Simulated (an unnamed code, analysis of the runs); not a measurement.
# Scatterers in a linear C chain, part 4 of 5

Which defect blocks the current most, and in which spin?

unnamed code; DFT LDA, plane waves, PAW; relaxation of a chain's period (the session's first sound run).

So far, conductance of the junction (G₀): step 4 (transmission, 16 atoms, spin none, defect one atom moved …) 0.984; step 7 (spin polarised, linear C chain, one C replaced by Ni, defect …) 1.33. Also absolute moment (μB): step 6 (relaxing the junction, 16 atoms, spin collinear, defect one …) 0.479; step 7 0.651.

### Step 8. Conductance and thermopower from T(E), 16 atoms (run 2)

This step: Landauer integrals over the computed T(E), interpolated linearly between its energies (analysis of the runs above).

Numbers from this step:

```
conductance at 300 K, interpolated from T(E) : 1.333 G₀
thermopower at 300 K                         : 3.952 μV/K
Lorenz number over L0                        : 0.9983
spin polarisation of the transmission        : -12.89 %
```

T(E) held rigid; rough near sharp steps of T(E). The conductance at 300 K by shift of the leads' level:

```csv
shift of the leads' level (eV),conductance at 300 K (G₀)
-1.50,1.95
-1.25,1.94
-1.00,1.87
-0.75,1.77
-0.50,1.65
-0.25,1.50
0.00,1.33
0.25,1.15
0.50,0.985
0.75,0.849
1.00,0.750
1.25,0.685
1.50,0.649
```

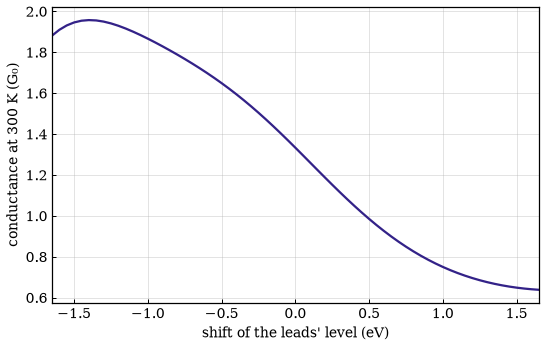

Conductance at 300 K, plotted against shift of the leads' level.

T(E) held rigid; rough near sharp steps of T(E). The thermopower at 300 K by shift of the leads' level:

```csv
shift of the leads' level (eV),thermopower at 300 K (μV/K)
-1.6,-1.92
-1.4,-0.0507
-1.2,0.956
-1.0,1.42
-0.8,1.71
-0.6,2.07
-0.4,2.61
-0.2,3.28
0.0,3.95
0.2,4.45
0.4,4.61
0.6,4.41
0.8,3.90
1.0,3.17
1.2,2.34
1.4,1.49
1.6,0.694
```

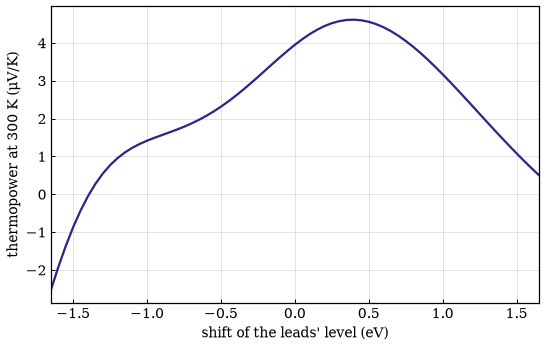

Thermopower at 300 K, plotted against shift of the leads' level.

The two levels move by half the bias each and T(E) is held rigid. The current from the zero-bias T(E) by bias:

```csv
bias (V),current from the zero-bias T(E) (μA)
0.000,0
0.100,10.3
0.200,20.7
0.300,31.0
0.400,41.3
0.500,51.6
0.600,61.9
0.700,72.1
0.800,82.4
0.900,92.6
1.000,103
1.100,113
1.200,123
1.300,133
1.400,144
1.500,154
1.600,164
1.700,174
1.800,184
1.900,194
2.000,204
```

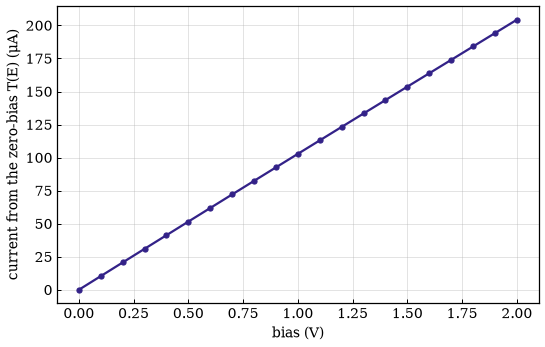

Current from the zero-bias T(E), plotted against bias.

The thermopower is 3.95 μV/K. The Lorenz ratio is 1.00, where the Wiedemann-Franz law gives 1. Moving the level by up to 0.1 eV either way gives 3.6 to 4.2 μV/K.

### Step 9. Relaxation of the scattering region, 18 atoms, spin none, defect HH set into the chain

This step: DFT LDA, plane waves, PAW; relaxation of a junction in a chain, ends held (unnamed code).

System of this step: linear C chain, HH set into the chain. The cell holds 18 atoms: 16 C and 2 H. Its edges and angles: a = 7.500 Å, b = 7.500 Å, c = 21.876 Å, α = 90.0°, β = 90.0°, γ = 90.0°. Regions: held atoms, 7 atoms (7 C); free atoms, 11 atoms (9 C and 2 H). Vacuum lies along a and b. The structure's axis is c.

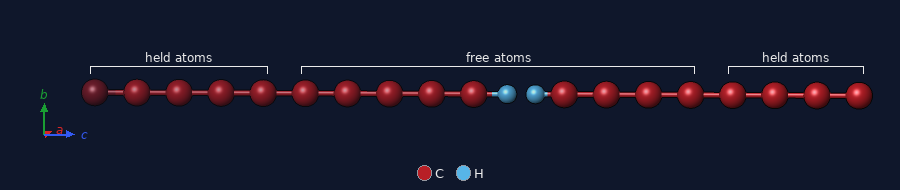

The cell of this step (carbon red, hydrogen blue). Some periodic images of atoms are drawn too.

11 atoms at the defect are free to relax, while 7 stay where the perfect chain has them, so that the ends still repeat as a lead.

File input.yaml:

```yaml
crystal:
  lattice:
    - [7.5, 0.0, 0.0]
    - [0.0, 7.5, 0.0]
    - [0.0, 0.0, 21.8761574276]
  atoms:
    - { symbol: C, position: [0.5, 0.5, 0.0] }
    - { symbol: C, position: [0.5, 0.5, 0.058301936] }
    - { symbol: C, position: [0.5, 0.5, 0.116603873] }
    - { symbol: C, position: [0.5, 0.5, 0.174905809] }
    - { symbol: C, position: [0.5, 0.5, 0.233207746] }
    - { symbol: C, position: [0.5, 0.5, 0.291509682] }
    - { symbol: C, position: [0.5, 0.5, 0.349811618] }
    - { symbol: C, position: [0.5, 0.5, 0.408113555] }
    - { symbol: C, position: [0.5, 0.5, 0.466415491] }
    - { symbol: C, position: [0.5, 0.5, 0.591886445] }
    - { symbol: C, position: [0.5, 0.5, 0.650188382] }
    - { symbol: C, position: [0.5, 0.5, 0.708490318] }
    - { symbol: C, position: [0.5, 0.5, 0.766792254] }
    - { symbol: C, position: [0.5, 0.5, 0.825094191] }
    - { symbol: C, position: [0.5, 0.5, 0.883396127] }
    - { symbol: C, position: [0.5, 0.5, 0.941698064] }
    - { symbol: H, position: [0.5, 0.5, 0.512881604] }
    - { symbol: H, position: [0.5, 0.5, 0.551736691] }
kpoints:
  mp_grid: { grid: [1, 1, 3] }
scf:
  occupations: { method: fermi_dirac, width: 0.05 }
hamiltonian:
  xc: lda
relax:
  constraints: [{ sites: [0, 1, 2, 3, 13, 14, 15] }]
  f_tol: 0.03
  max_steps: 40
```

Command:

```console
dft run input.yaml --threads 4 --pin off --max-ram 8192MiB --backend cpu --events-out ev --progress --plain --runs-dir out
```

Numbers of over 12 decimals in the logs are rounded to 6 here.

Output:

```text
[...]
Crystal: 18 atoms, lattice volume = 1230.534 Å³
Basis set: ecut = 420 eV, 24089 PW (Γ)
Bands: 51, of which v1, the nominal top of the filled ones, is band 33 counted from 1 (32 counted from 0)
Symmetry: 8 space group operations
[...]
k-points: 2 of 3 (time reversal used)
[...]
SCF iter   1: F=—  HF=-3894.934261 eV  |F-HF|=—  |Δ(HF+E_count)|=         —  Δρ=5.59e-3  dr2=4.72e-1  ethr=1.77e-3  ⟨swp⟩=12.5  Hψ=690  notcnv=0  defer=7
[...]
SCF iter   9: F=-3894.887522 eV  HF=-3894.887516 eV  |F-HF|=6.52e-6  |Δ(HF+E_count)|=   8.84e-5  Δρ=2.70e-5  dr2=5.93e-6  ethr=3.41e-8  ⟨swp⟩=4.0  Hψ=308  notcnv=0
SCF 1 converged in 9 iterations: F = -3894.887522 eV  dr2 = 5.93e-6
[...]
relax step   1: F+E_penalty+E_count = -3894.88752227 eV  Δ(F+E_penalty+E_count) = +0.000e0 eV  max|allowed force component| = 1.806e1 eV/Å  Δτ_max = 0.0000 Å  (9 SCF iters, dr2 threshold 2.25e-5 eV, accepted)
[...]
SCF iter   9: F=-3896.929685 eV  HF=-3896.929691 eV  |F-HF|=6.02e-6  |Δ(HF+E_count)|=   7.11e-6  Δρ=4.31e-5  dr2=1.63e-5  ethr=1.52e-7  ⟨swp⟩=2.0  Hψ=314  notcnv=0
SCF 2 converged in 9 iterations: F = -3896.929685 eV  dr2 = 1.63e-5
[...]
relax step   2: F+E_penalty+E_count = -3896.92968454 eV  Δ(F+E_penalty+E_count) = -2.042e0 eV  max|allowed force component| = 1.773e0 eV/Å  Δτ_max = 0.1703 Å  (9 SCF iters, dr2 threshold 1.00e-4 eV, accepted)
SCF iter   1: F=—  HF=-3897.027593 eV  |F-HF|=—  |Δ(HF+E_count)|=         —  Δρ=2.97e-3  dr2=7.97e-2  ethr=1.55e-3  ⟨swp⟩=3.0  Hψ=202  notcnv=0  defer=21
[...]
SCF iter   7: F=-3896.998507 eV  HF=-3896.998520 eV  |F-HF|=1.22e-5  |Δ(HF+E_count)|=   9.13e-5  Δρ=5.59e-5  dr2=2.58e-5  ethr=1.52e-7  ⟨swp⟩=3.0  Hψ=314  notcnv=0
SCF 3 converged in 7 iterations: F = -3896.998507 eV  dr2 = 2.58e-5
[...]
relax step   3: F+E_penalty+E_count = -3896.99850747 eV  Δ(F+E_penalty+E_count) = -6.882e-2 eV  max|allowed force component| = 4.124e-1 eV/Å  Δτ_max = 0.0486 Å  (7 SCF iters, dr2 threshold 1.00e-4 eV, accepted)
[...]
relax step   4: F+E_penalty+E_count = -3897.00005633 eV  Δ(F+E_penalty+E_count) = -1.549e-3 eV  max|allowed force component| = 5.347e-2 eV/Å  Δτ_max = 0.0069 Å  (7 SCF iters, dr2 threshold 1.06e-5 eV, accepted)
SCF iter   1: F=—  HF=-3897.000499 eV  |F-HF|=—  |Δ(HF+E_count)|=         —  Δρ=4.63e-5  dr2=2.66e-5  ethr=2.18e-7  ⟨swp⟩=2.0  Hψ=155  notcnv=0  defer=21
[...]
SCF iter   6: F=-3897.000084 eV  HF=-3897.000084 eV  |F-HF|=4.66e-8  |Δ(HF+E_count)|=   5.73e-8  Δρ=2.26e-6  dr2=6.38e-8  ethr=1.52e-10  ⟨swp⟩=4.0  Hψ=330  notcnv=0
SCF 5 converged in 6 iterations: F = -3897.000084 eV  dr2 = 6.38e-8
relax step   5: F+E_penalty+E_count = -3897.00008361 eV  Δ(F+E_penalty+E_count) = -2.727e-5 eV  max|allowed force component| = 6.530e-3 eV/Å  Δτ_max = 0.0007 Å  (6 SCF iters, accepted)
SCF converged after 6 iterations
Free energy (F): -3897.000084 eV
[...]
Internal energy: -3897.000076 eV  (E = F + TS)
E sigma→0 (E₀):  -3897.000080 eV
Entropy (-TS):   -0.000008 eV (-0.000 meV/atom)
Fermi energy:    -3.925682 eV
[...]
--- Forces (eV/Å), atoms counted from 1 ---
  atom   1  C      0.00000000     0.00000000    -2.85263731
  atom   2  C     -0.00000000     0.00000000     2.99949371
  atom   3  C     -0.00000000     0.00000000    -3.47468446
  atom   4  C     -0.00000000     0.00000000    -1.03068153
  atom   5  C      0.00000000     0.00000000     0.00098217
  atom   6  C      0.00000000     0.00000000    -0.00227538
  atom   7  C      0.00000000     0.00000000     0.00089293
  atom   8  C     -0.00000000     0.00000000    -0.00220695
  atom   9  C      0.00000000     0.00000000     0.00647894
  atom  10  C      0.00000000     0.00000000    -0.00571617
  atom  11  C      0.00000000     0.00000000     0.00363446
  atom  12  C     -0.00000000     0.00000000    -0.00235760
  atom  13  C     -0.00000000     0.00000000     0.00200322
  atom  14  C     -0.00000000     0.00000000     4.63041040
  atom  15  C      0.00000000     0.00000000    -3.18594756
  atom  16  C      0.00000000     0.00000000     2.91357394
  atom  17  H     -0.00000000     0.00000000    -0.00653037
  atom  18  H      0.00000000     0.00000000     0.00583708
  max |Σ_I F_I| component: 2.70e-4 eV/Å
--- Relaxed structure (5 steps of the walk, 5 accepted, 0 SCFs on fresh bases) ---
  F+E_penalty+E_count = -3897.00008361 eV   max|allowed force component| = 6.530e-3 eV/Å
  atoms:
    - { symbol: C, position: [0.5, 0.5, 0.0] }
    - { symbol: C, position: [0.5, 0.5, 0.058302] }
    - { symbol: C, position: [0.5, 0.5, 0.116603873] }
    - { symbol: C, position: [0.5, 0.5, 0.174905809] }
    - { symbol: C, position: [0.5, 0.5, 0.230561] }
    - { symbol: C, position: [0.5, 0.5, 0.288672] }
    - { symbol: C, position: [0.5, 0.5, 0.343969] }
    - { symbol: C, position: [0.5, 0.5, 0.402755] }
    - { symbol: C, position: [0.5, 0.5, 0.457288] }
    - { symbol: C, position: [0.5, 0.5, 0.598525] }
    - { symbol: C, position: [0.5, 0.5, 0.653098] }
    - { symbol: C, position: [0.5, 0.5, 0.711809] }
    - { symbol: C, position: [0.5, 0.5, 0.767229] }
    - { symbol: C, position: [0.5, 0.5, 0.825094191] }
    - { symbol: C, position: [0.5, 0.5, 0.883396] }
    - { symbol: C, position: [0.5, 0.5, 0.941698] }
    - { symbol: H, position: [0.5, 0.5, 0.503865] }
    - { symbol: H, position: [0.5, 0.5, 0.551950] }
```

The job ended after 12 s (4 threads of Arm Neoverse V1, shared host; peak memory 0.92 GiB).

Step by step:

```csv
step,energy less that of the first step (eV),largest force component (eV/Å)
1,0.0000,18.0565
2,-2.0422,1.7732
3,-2.1110,0.4124
4,-2.1125,0.0535
5,-2.1126,0.0065
```

Forces are held to the 8 operations that the run works with; a distortion that breaks them can't arise in this run.

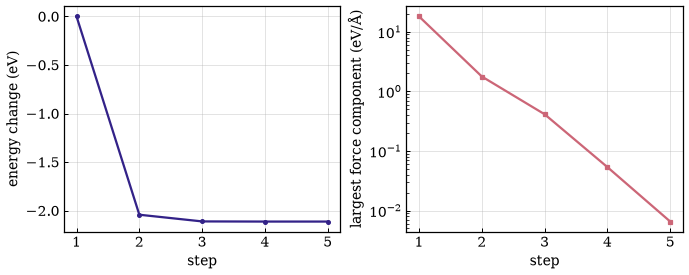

Energy and largest force along the relaxation.

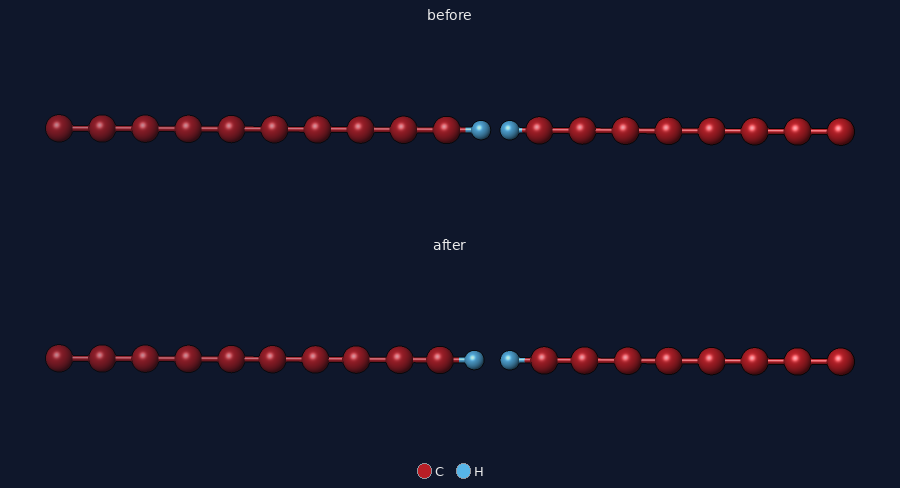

Before and after, at one scale.

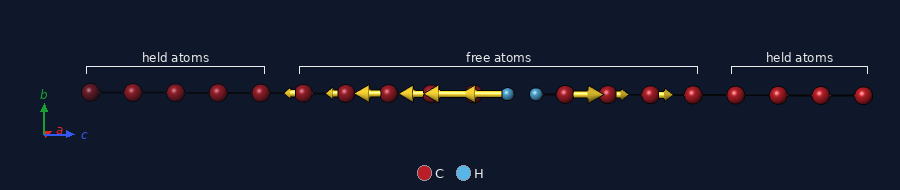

Displacements in the relaxation, exaggerated; the longest in the cell stands for 0.20 Å. Some periodic images of atoms are drawn too.

The atoms that moved most (Å):

```csv
atom,dx,dy,dz,length
C9,0.000,0.000,-0.200,0.200
H17,0.000,0.000,-0.197,0.197
C10,0.000,0.000,0.145,0.145
C7,0.000,0.000,-0.128,0.128
C8,0.000,0.000,-0.117,0.117
C12,0.000,0.000,0.073,0.073
C11,0.000,0.000,0.064,0.064
C6,0.000,0.000,-0.062,0.062
```

The largest force component on a free atom ends at 0.007 eV/Å, under the limit of 0.03. The first H ends nearest to C at 1.02 Å.

### Step 10. Transmission between the leads, 18 atoms, spin none, defect HH set into the chain

This step: DFT LDA, plane waves, PAW; transmission of a junction in a chain (unnamed code).

The transmission is computed for this geometry, without spin, unlike the transmission run before.

File input.yaml:

```yaml
crystal:
  lattice:
    - [7.5, 0.0, 0.0]
    - [0.0, 7.5, 0.0]
    - [0.0, 0.0, 21.8761574276]
  atoms:
    - { symbol: C, position: [0.5, 0.5, 0.0] }
    - { symbol: C, position: [0.5, 0.5, 0.058301936] }
    - { symbol: C, position: [0.5, 0.5, 0.116603873] }
    - { symbol: C, position: [0.5, 0.5, 0.174905809] }
    - { symbol: C, position: [0.5, 0.5, 0.230561215] }
    - { symbol: C, position: [0.5, 0.5, 0.2886715555] }
    - { symbol: C, position: [0.5, 0.5, 0.3439693883] }
    - { symbol: C, position: [0.5, 0.5, 0.4027546632] }
    - { symbol: C, position: [0.5, 0.5, 0.4572880861] }
    - { symbol: C, position: [0.5, 0.5, 0.5985254079] }
    - { symbol: C, position: [0.5, 0.5, 0.6530980211] }
    - { symbol: C, position: [0.5, 0.5, 0.7118094016] }
    - { symbol: C, position: [0.5, 0.5, 0.7672288016] }
    - { symbol: C, position: [0.5, 0.5, 0.825094191] }
    - { symbol: C, position: [0.5, 0.5, 0.883396127] }
    - { symbol: C, position: [0.5, 0.5, 0.941698064] }
    - { symbol: H, position: [0.5, 0.5, 0.5038654711] }
    - { symbol: H, position: [0.5, 0.5, 0.5519496982] }
kpoints:
  mp_grid: { grid: [1, 1, 6] }
scf:
  occupations: { method: fermi_dirac, width: 0.05 }
hamiltonian:
  xc: lda
output:
  transmission:
    e_range: [-2, 2]
    de: 0.035
    kmesh: [1, 1]
    reduced_basis: true
    leads: [[15, 0]]
  dos: { projected: true, e_range: [-4, 3] }
  write_potential: true
  write_density: true
  volumetric_format: npy
```

Output:

```text
[...]
Crystal: 18 atoms, lattice volume = 1230.534 Å³
Basis set: ecut = 420 eV, 24089 PW (Γ)
Bands: 51, of which v1, the nominal top of the filled ones, is band 33 counted from 1 (32 counted from 0)
Symmetry: 8 space group operations
[...]
k-points: 4 of 6 (time reversal used)
[...]
SCF iter   1: F=—  HF=-3897.026733 eV  |F-HF|=—  |Δ(HF+E_count)|=         —  Δρ=5.37e-3  dr2=3.06e-1  ethr=1.77e-3  ⟨swp⟩=13.2  Hψ=1432  notcnv=0  defer=18
[...]
SCF iter  12: F=-3897.000469 eV  HF=-3897.000469 eV  |F-HF|=1.06e-8  |Δ(HF+E_count)|=   1.15e-7  Δρ=2.03e-6  dr2=7.65e-8  ethr=1.52e-10  ⟨swp⟩=25.2  Hψ=1254  notcnv=0
SCF 1 converged in 12 iterations: F = -3897.000469 eV  dr2 = 7.65e-8
[...]
transmission: 28 of 168 steps passed
transmission: 56 of 168 steps passed
[...]
transmission: 168 of 168 steps passed
[...]
SCF converged after 12 iterations
Free energy (F): -3897.000469 eV
[...]
Internal energy: -3897.000461 eV  (E = F + TS)
E sigma→0 (E₀):  -3897.000465 eV
Entropy (-TS):   -0.000007 eV (-0.000 meV/atom)
Fermi energy:    -3.924779 eV
[...]
--- Band table (eV) ---
  k-point 0: bands = [... 29 lower, -5.8443, -5.8443, -4.5646, -4.5646, -3.2950, -3.2950, -1.6250, -1.6250, ... 14 higher]
  k-point 1: bands = [... 29 lower, -5.8245, -5.8245, -4.5891, -4.5891, -3.2608, -3.2608, -1.6902, -1.6902, ... 14 higher]
  k-point 2: bands = [... 29 lower, -5.7849, -5.7849, -4.6373, -4.6373, -3.1908, -3.1908, -1.8091, -1.8091, ... 14 higher]
  k-point 3: bands = [... 29 lower, -5.7651, -5.7651, -4.6613, -4.6613, -3.1544, -3.1544, -1.8655, -1.8655, ... 14 higher]
--- Transmission ---
  basis      : 497 plane waves across, 28 finite elements along
  points     : 1, standing for a mesh of 1 x 1
[...]
filled         : 46.5 meV under the level at which it is neutral
    channels       : 2.000000e0 a spin
[...]
junction   : crystal 0 to crystal 0, -0.11 to 20.49 Å
    transmission   : 3.286474e-2 a spin
[...]
conductance    : 4.5361e12 S/m² at 300 K (4.5372e12 on every other energy)
[...]
resistance     : 2.1682e-1 Ω µm² beyond half of each lead's own
```

Run time: 21 s. Hardware: 4 threads; peak memory 1.3 GiB.

Numbers from this step:

```
transmission at the energy nearest the Fermi level, one spin : 0.03286
step of the lead's Hamiltonian                               : 4.6 meV
conductance of the junction                                  : 0.03293 G₀
```

The transmission, one spin by energy, zero at the Fermi level:

```csv
energy (eV),"transmission, one spin"
-2.000,0.0290
-1.790,0.0275
-1.615,0.0264
-1.405,0.0256
-1.195,0.0255
-0.985,0.0259
-0.810,0.0266
-0.600,0.0277
-0.390,0.0293
-0.215,0.0307
-0.005,0.0329
0.205,0.0354
0.415,0.0386
0.590,0.0419
0.800,0.0468
1.010,0.0533
1.185,0.0601
1.395,0.0705
1.605,0.0839
1.815,0.101
```

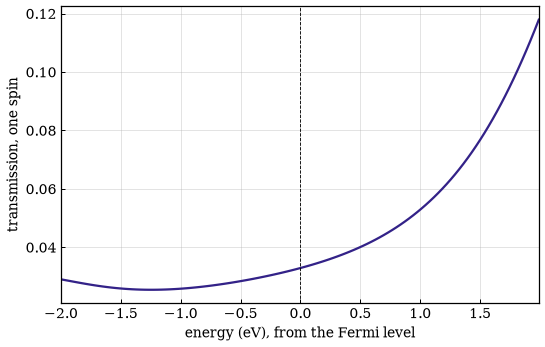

Transmission, one spin against energy.

The open channels of the lead, one spin stays at 2 for energy from -2 to 1.99 eV.

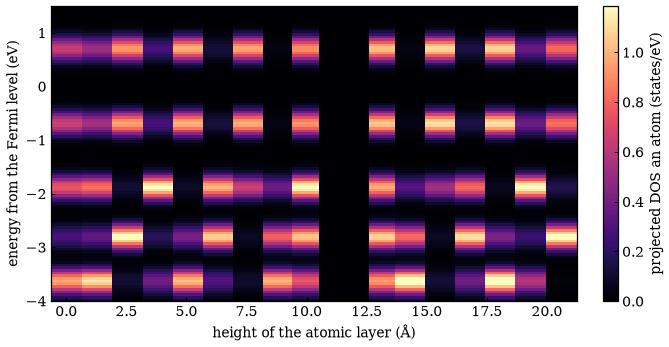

Projected DOS an atom over height of the atomic layer and energy from the Fermi level.  broadened by a Gaussian of 0.15 eV, since few k-points sample the long cell.

The conductance is 0.0329 G₀, with 2 channels a spin open in the lead. The lead's Hamiltonian steps by 4.6 meV, which the program lets pass, though it counts in the error estimate.

(Part 4 of 5 ends here.)

[Logs are printed without paths, hosts, clocks, repeated set-up lines and the standing remarks that a program may print on its own settings, such as how far it seeks lower states.]

[Hosts, paths, dates, database ids (printed as entryN), source tags and the programs' standing remarks are cut or masked in the printed files.]
